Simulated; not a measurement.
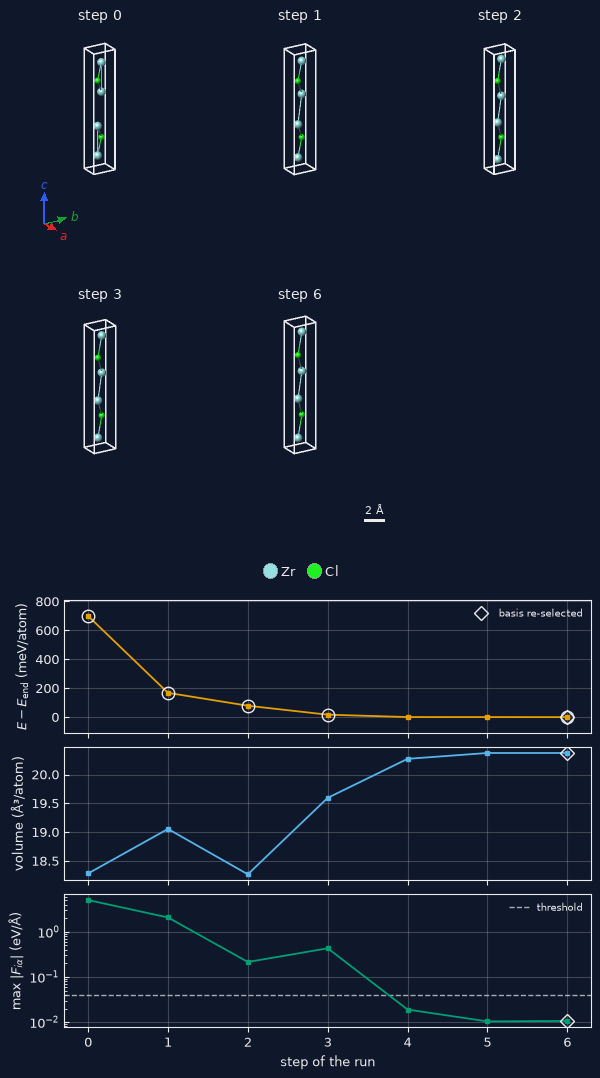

Frames of a relaxation of a crystal of Zr$_{2}$Cl (built on the 2H molybdenite_194 type) (coarse preliminary run), marked on the history of the run. A ball-and-stick model of the cell of the calculation, seen slightly off an axis.

Case: 2H molybdenite type (P6_3/mmc, No. 194).

Level of theory: DFT PBE, scalar-relativistic, plane waves, PAW. Settings: plane-wave cutoff 420 eV; k-point mesh 6 × 6 × 2; occupations gaussian; smearing width 0.1 eV; no spin polarisation; cell and atoms relaxed; force threshold 0.04 eV/Å; at most 70 steps.

Question: Describe the path.

Answer: After 5 accepted moves (6 points after the start) the energy has fallen by 699 meV per atom. Largest force component: 5.1 eV/Å at the start, 0.011 eV/Å at the end. Pressure: 25.83 GPa at the start and 0.01 GPa at the end. At 1 point the geometry stayed and the basis and grid were re-selected for the new cell (energy shift of 0.3 meV per atom at most each time). The largest moves relative to the cell, 0.43 Å, are those of Zr atoms. Cl stays in place. The drawn cell changes as follows: a = b 3.193 → 3.290 Å (+3.0 %), c 12.421 → 13.044 Å (+5.0 %); the volume changes by +11.4 %. Near-neighbour distances that change, for instance: Zr–Zr 3.043 → 4.055 Å, Zr–Zr 3.665 → 3.114 Å, Cl–Zr 2.390 → 2.778 Å, Zr–Zr 3.193 → 3.290 Å. Bonds break: Zr–Zr (3.04 → 4.05 Å). Bond angles that change, for instance: Zr–Cl–Zr 79.1° → 93.7°, Zr–Cl–Zr 83.8° → 72.6°, Zr–Cl–Zr 134.6° → 140.0°. The space group stays P6_3/mmc (No. 194). From step 0 to 1: Zr atoms move most (0.19 Å), volume +4.2 %, energy −531 meV per atom. From step 1 to 2: Zr atoms move most (0.19 Å), volume −4.1 %, energy −89.2 meV per atom. From step 2 to 3: Zr atoms move most (0.03 Å), volume +7.3 %, energy −61.9 meV per atom. From step 3 to 6: Zr atoms move most (0.05 Å), volume +4.0 %, energy −16.9 meV per atom.

```json
{"step": "0", "E − E(0), meV/atom": "0.00", "largest force component, eV/Å": "5.0747", "pressure, GPa": "25.83", "volume, Å³/atom": "18.283", "note": ""}
{"step": "1", "E − E(0), meV/atom": "-531.39", "largest force component, eV/Å": "2.0875", "pressure, GPa": "7.94", "volume, Å³/atom": "19.055", "note": ""}
{"step": "2", "E − E(0), meV/atom": "-620.55", "largest force component, eV/Å": "0.2150", "pressure, GPa": "12.78", "volume, Å³/atom": "18.268", "note": ""}
{"step": "3", "E − E(0), meV/atom": "-682.41", "largest force component, eV/Å": "0.4324", "pressure, GPa": "3.18", "volume, Å³/atom": "19.595", "note": ""}
{"step": "4", "E − E(0), meV/atom": "-698.79", "largest force component, eV/Å": "0.0190", "pressure, GPa": "0.40", "volume, Å³/atom": "20.272", "note": ""}
{"step": "5", "E − E(0), meV/atom": "-699.02", "largest force component, eV/Å": "0.0104", "pressure, GPa": "0.01", "volume, Å³/atom": "20.374", "note": ""}
{"step": "6", "E − E(0), meV/atom": "-699.34", "largest force component, eV/Å": "0.0106", "pressure, GPa": "0.01", "volume, Å³/atom": "20.374", "note": "same geometry, new basis"}
```

Timing: the PBE cell relaxation behind this (6 atoms in its input) needed 10 s of wall time on one thread of AMD EPYC 9R45 (Zen 5), with a peak memory of 0.47 GiB. Launch command: `dft run input.yaml --threads 1 --pin off --max-ram 2560MiB --backend cpu --events-out ev --progress --plain --runs-dir out`. The host was shared, and the program was a development build.
